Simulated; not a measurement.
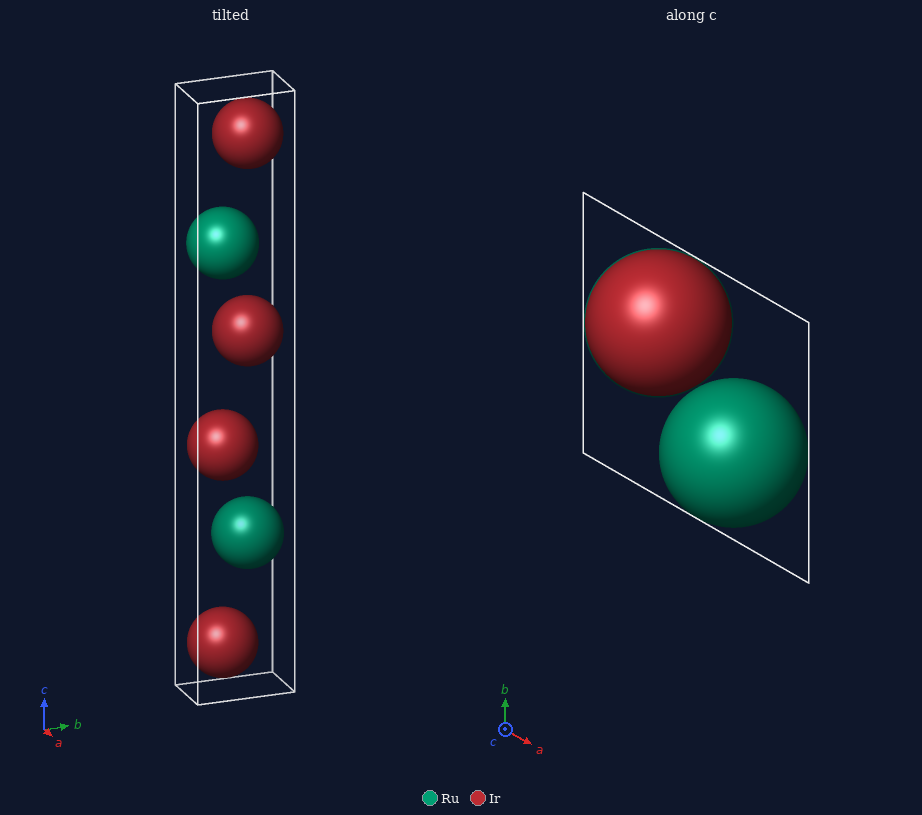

Drawn in the spheres-only manner and seen slightly off an axis and along the c axis. Thin lines show the conventional unit cell, with boundary atoms drawn in all their periodic places.

Ir₂Ru, space group P6_3/mmc (No. 194), a = 2.742 Å, b = 2.742 Å, c = 13.158 Å, α = 90.00°, β = 90.00°, γ = 120.00°. The structure comes from a structure type filled with these elements by a generator (whether the compound takes this form wasn't checked). Earlier steps of the study may have refined or changed the cell and positions. A calculation with the program used it as input.

This one geometry was computed with an electronic-structure code (DFT, plane waves, PAW) at three levels of theory: PBE, PBE with spin-orbit coupling and r2SCAN.

> Which level gives the highest pressure at this volume, and what does that say about its equilibrium volume?

Highest: PBE (0.0 GPa) and PBE with spin-orbit coupling (0.5 GPa), which points to the largest equilibrium volume. Lowest, with the smallest volume: r2SCAN (-7.1 GPa). Levels within 0.5 GPa of each other can't be told apart.

> How does the band gap change with the level of theory?

All levels give a metal.

> Collect the results in a table.

| level | cutoff (eV) | k-mesh of the run's cell | gap (eV) | pressure (GPa) |
| --- | --- | --- | --- | --- |
| PBE | 420 | 18×18×4 | metal | 0.0 |
| PBE with spin-orbit coupling | 420 | 18×18×4 | metal | 0.5 |
| r2SCAN | 500 | 18×18×4 | metal | -7.1 |

Gaps are taken on the k-mesh, the band path or extra points of each run.

Wall times with 6 atoms in the input: PBE single point, 67 s; r2SCAN single point, 96 s; PBE single point with spin-orbit coupling, 3.6 min. They ran on one thread of Intel Xeon 6975P-C (Granite Rapids). Launch command: `dft run input.yaml --threads 1 --pin off --max-ram 2560MiB --backend cpu --events-out ev --progress --plain --runs-dir out`. This isn't a like-for-like benchmark. The hosts were shared, so the times are rough. The program was a development build.
